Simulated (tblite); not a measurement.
**C2H2: geometry relaxation**

System: C2H2.
Method: GFN2-xTB geometry optimisation, gas phase (tblite 0.8.0).

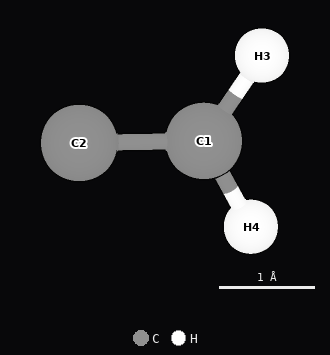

Figure 1. The input geometry (ball-and-stick view, seen at a tilt; atoms are numbered from 1 in the order of the input).

## The input
```
{"job": {"kind": "relax", "xc": "GFN2-xTB", "basis": "xTB"}, "charge": 0, "multiplicity": 1}
C      2.107200     0.279200    -0.143700
C      0.853200    -0.160100    -0.189100
H      2.742600     0.151300     0.749400
H      2.523000     0.821000    -1.019400
```

The first line tells a small driver script what to run in tblite; the rest is the geometry in Å.

Machine: 1 CPU thread, shared host.

Launched with:
```bash
OMP_NUM_THREADS=1 python <driver script> task.json out
```

## What the program printed
```
step      E/eV     max force
  0    -139.22335    2.710
  1    -139.27495    2.268
  2    -139.31261    0.430
  3    -139.31791    0.206
  4    -139.31979    0.162
  5    -139.32170    0.175
  6    -139.32329    0.132
  7    -139.32362    0.042
  8    -139.32365    0.013
  9    -139.32366    0.010
 10    -139.32367    0.013
 11    -139.32368    0.014
 12    -139.32369    0.013
 13    -139.32370    0.015
 14    -139.32371    0.015
 15    -139.32373    0.015
 16    -139.32375    0.013
 17    -139.32376    0.006
```

## Trajectory as extended XYZ (Å, eV, eV/Å), 18 frames, from step=0 to step=17
```
4
Properties=species:S:1:pos:R:3:forces:R:3 step=0 energy=-139.22335
C     2.1072    0.2792   -0.1437   -2.0320  -0.5600  -0.1680
C     0.8532   -0.1601   -0.1891    2.5640   0.8720   0.0900
H     2.7426    0.1513    0.7494   -0.3380   0.1570  -0.7600
H     2.5230    0.8210   -1.0194   -0.1950  -0.4690   0.8380
4
Properties=species:S:1:pos:R:3:forces:R:3 step=1 energy=-139.27495
C     2.0782    0.2712   -0.1461    2.1090   0.8270   0.1120
C     0.8898   -0.1477   -0.1878   -1.5850  -0.5830  -0.0620
H     2.7378    0.1535    0.7385   -0.3640   0.1590  -0.7780
H     2.5202    0.8143   -1.0075   -0.1600  -0.4030   0.7270
4
Properties=species:S:1:pos:R:3:forces:R:3 step=2 energy=-139.31261
C     2.0930    0.2775   -0.1454   -0.0300   0.0500   0.0310
C     0.8809   -0.1511   -0.1882    0.1130   0.0180   0.0030
H     2.7337    0.1553    0.7299   -0.0990   0.1080  -0.4040
H     2.5183    0.8096   -0.9991    0.0160  -0.1770   0.3700
4
Properties=species:S:1:pos:R:3:forces:R:3 step=3 energy=-139.31791
C     2.0937    0.2791   -0.1449   -0.2030  -0.0280   0.0160
C     0.8831   -0.1507   -0.1882    0.0280  -0.0080   0.0020
H     2.7311    0.1575    0.7211    0.0620   0.0710  -0.1560
H     2.5181    0.8055   -0.9909    0.1130  -0.0340   0.1380
4
Properties=species:S:1:pos:R:3:forces:R:3 step=4 energy=-139.31979
C     2.0913    0.2795   -0.1445   -0.1600  -0.0230   0.0030
C     0.8832   -0.1512   -0.1881   -0.0920  -0.0470  -0.0010
H     2.7314    0.1595    0.7152    0.1170   0.0470  -0.0380
H     2.5201    0.8035   -0.9855    0.1350   0.0230   0.0360
4
Properties=species:S:1:pos:R:3:forces:R:3 step=5 energy=-139.32170
C     2.0865    0.2797   -0.1439   -0.0710  -0.0090  -0.0070
C     0.8807   -0.1528   -0.1882   -0.1620  -0.0660  -0.0010
H     2.7340    0.1625    0.7087    0.1180   0.0240   0.0370
H     2.5247    0.8019   -0.9795    0.1150   0.0500  -0.0290
4
Properties=species:S:1:pos:R:3:forces:R:3 step=6 energy=-139.32329
C     2.0800    0.2797   -0.1435    0.0160   0.0010  -0.0140
C     0.8755   -0.1556   -0.1882   -0.1240  -0.0450   0.0040
H     2.7387    0.1661    0.7024    0.0570   0.0020   0.0540
H     2.5317    0.8011   -0.9736    0.0510   0.0420  -0.0440
4
Properties=species:S:1:pos:R:3:forces:R:3 step=7 energy=-139.32362
C     2.0780    0.2795   -0.1436    0.0190  -0.0040  -0.0120
C     0.8727   -0.1568   -0.1881   -0.0390  -0.0130   0.0080
H     2.7409    0.1671    0.7015    0.0070  -0.0010   0.0210
H     2.5344    0.8016   -0.9727    0.0130   0.0180  -0.0170
4
Properties=species:S:1:pos:R:3:forces:R:3 step=8 energy=-139.32365
C     2.0780    0.2793   -0.1438    0.0050  -0.0070  -0.0100
C     0.8722   -0.1570   -0.1879   -0.0030  -0.0010   0.0090
H     2.7411    0.1670    0.7021   -0.0070   0.0010   0.0020
H     2.5346    0.8020   -0.9732    0.0050   0.0070  -0.0010
4
Properties=species:S:1:pos:R:3:forces:R:3 step=9 energy=-139.32366
C     2.0782    0.2791   -0.1440    0.0010  -0.0060  -0.0080
C     0.8722   -0.1570   -0.1877    0.0040   0.0010   0.0080
H     2.7409    0.1670    0.7024   -0.0090   0.0010  -0.0030
H     2.5346    0.8022   -0.9734    0.0040   0.0040   0.0030
4
Properties=species:S:1:pos:R:3:forces:R:3 step=10 energy=-139.32367
C     2.0785    0.2787   -0.1445   -0.0050  -0.0020  -0.0060
C     0.8722   -0.1569   -0.1873    0.0100   0.0020   0.0080
H     2.7405    0.1670    0.7026   -0.0090   0.0010  -0.0070
H     2.5348    0.8026   -0.9736    0.0040   0.0000   0.0060
4
Properties=species:S:1:pos:R:3:forces:R:3 step=11 energy=-139.32368
C     2.0787    0.2783   -0.1453   -0.0080   0.0040  -0.0020
C     0.8721   -0.1570   -0.1865    0.0130   0.0000   0.0060
H     2.7399    0.1670    0.7026   -0.0080  -0.0020  -0.0090
H     2.5352    0.8030   -0.9736    0.0040  -0.0030   0.0050
4
Properties=species:S:1:pos:R:3:forces:R:3 step=12 energy=-139.32369
C     2.0787    0.2779   -0.1461   -0.0070   0.0110   0.0000
C     0.8721   -0.1572   -0.1857    0.0090  -0.0030   0.0040
H     2.7392    0.1671    0.7023   -0.0060  -0.0040  -0.0060
H     2.5359    0.8034   -0.9734    0.0040  -0.0030   0.0010
4
Properties=species:S:1:pos:R:3:forces:R:3 step=13 energy=-139.32370
C     2.0786    0.2779   -0.1467   -0.0040   0.0140   0.0020
C     0.8721   -0.1574   -0.1849    0.0020  -0.0060   0.0030
H     2.7386    0.1672    0.7019   -0.0030  -0.0060  -0.0010
H     2.5366    0.8037   -0.9731    0.0050  -0.0020  -0.0040
4
Properties=species:S:1:pos:R:3:forces:R:3 step=14 energy=-139.32371
C     2.0783    0.2781   -0.1474    0.0000   0.0150   0.0020
C     0.8722   -0.1578   -0.1840   -0.0050  -0.0080   0.0020
H     2.7379    0.1671    0.7014    0.0000  -0.0080   0.0050
H     2.5375    0.8039   -0.9729    0.0050   0.0000  -0.0090
4
Properties=species:S:1:pos:R:3:forces:R:3 step=15 energy=-139.32373
C     2.0780    0.2788   -0.1484    0.0050   0.0130   0.0010
C     0.8724   -0.1585   -0.1824   -0.0120  -0.0090   0.0010
H     2.7366    0.1667    0.7009    0.0030  -0.0070   0.0100
H     2.5389    0.8043   -0.9729    0.0040   0.0030  -0.0120
4
Properties=species:S:1:pos:R:3:forces:R:3 step=16 energy=-139.32375
C     2.0777    0.2798   -0.1497    0.0070   0.0080   0.0010
C     0.8727   -0.1594   -0.1804   -0.0120  -0.0060   0.0000
H     2.7350    0.1660    0.7006    0.0040  -0.0050   0.0100
H     2.5405    0.8049   -0.9733    0.0020   0.0040  -0.0110
4
Properties=species:S:1:pos:R:3:forces:R:3 step=17 energy=-139.32376
C     2.0776    0.2806   -0.1503    0.0040   0.0020   0.0000
C     0.8730   -0.1599   -0.1794   -0.0060  -0.0020   0.0000
H     2.7340    0.1654    0.7007    0.0020  -0.0020   0.0050
H     2.5413    0.8052   -0.9739    0.0010   0.0020  -0.0050
```

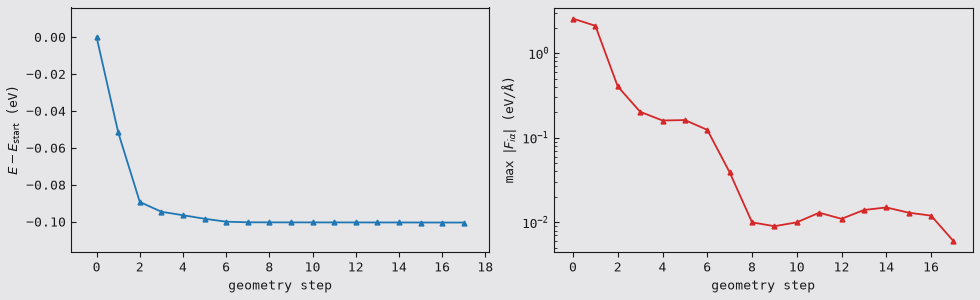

Figure 2. Progress of the relaxation, step by step (steps are counted from 0).

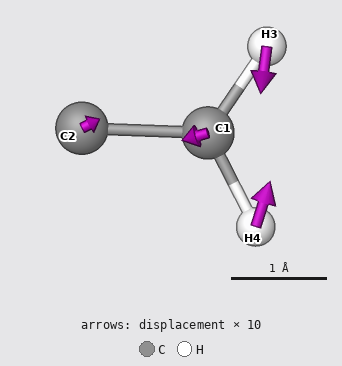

Figure 3. The starting structure with the displacements as pink arrows, magnified 10 times (ball-and-stick view, seen at a tilt). The two geometries are laid on each other by the best rigid fit. The largest moves after the best rigid fit, 0.051 Å, are those of H3 and H4. Largest moves by element: H 0.051 Å, C 0.030 Å. Among the contacts that change: C1–C2 1.329 → 1.283 Å, C1–H4 1.111 → 1.081 Å, C1–H3 1.104 → 1.081 Å. Among the angles that change: H3–C1–H4 118.6° → 113.0°, C2–C1–H4 119.2° → 123.5°. After 17 geometry steps the energy has fallen by 0.100 eV. Largest force component: 2.6 eV/Å at the start, 0.006 eV/Å at the end. (Atoms are counted from 1 in the order of the input.)

## Results in brief

| quantity | value |
| --- | --- |
| outcome | converged |
| total energy | −139.3238 eV |
| peak memory | 0.44 GiB |

Time and hardware: the GFN2-xTB geometry optimisation behind this (4 atoms in its input) needed 0.03 s of wall time on one thread of Arm Neoverse V1. The machine was shared with other jobs.
